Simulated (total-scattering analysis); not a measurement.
# Neighbours and bond angles in amorphous 79La₂O₃–21HfO₂ (mol %)

64 atoms of amorphous 79La₂O₃–21HfO₂ (mol %) at 300 K were simulated by ab initio molecular dynamics, DFT, PBE, plane waves, PAW, Langevin thermostat, no spin, fixed volume, run in the unnamed code. The density is 6.00 g/cm³, the mean pressure −2.4 GPa. All curves are averages over 1.7 ps. That is long enough for bond lengths and angles, too short for slow changes of the network. How it was made: atoms packed at random with minimum distances, then run at 3200, 1980 and 1060 K in turn at this level with a cheaper basis. In so few picoseconds a glass can't settle as a real one does; its structure stays closer to the melt's.

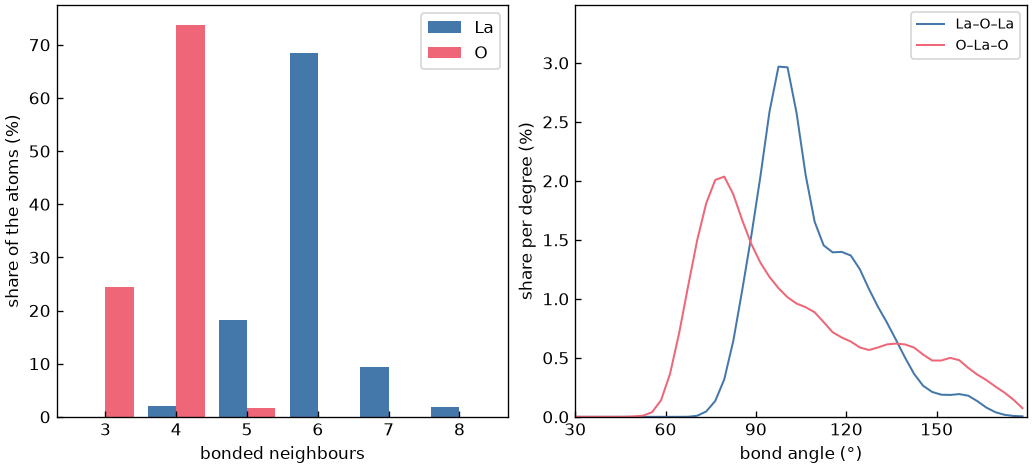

Two atoms count as bonded up to 2.82 Å for Hf–O and 3.16 Å for La–O, each the first minimum of its pair function. Hf has no bars, having too few atoms. 68 % of the La atoms have six neighbours (5.91 on average). 74 % of the O atoms have four neighbours (3.77 on average). The La–O–La angle is most often about 99°. The O–La–O angle is most often about 79°.

Measured cost: 7.2 min on 1 × NVIDIA GB200 (shared by up to 3 runs) with 16 threads of Arm Neoverse V2, shared host (unnamed code, dynamics of 1500 steps, PBE, La22Hf3O39, 64 atoms, k-mesh 1×1×1, cutoff 420 eV).
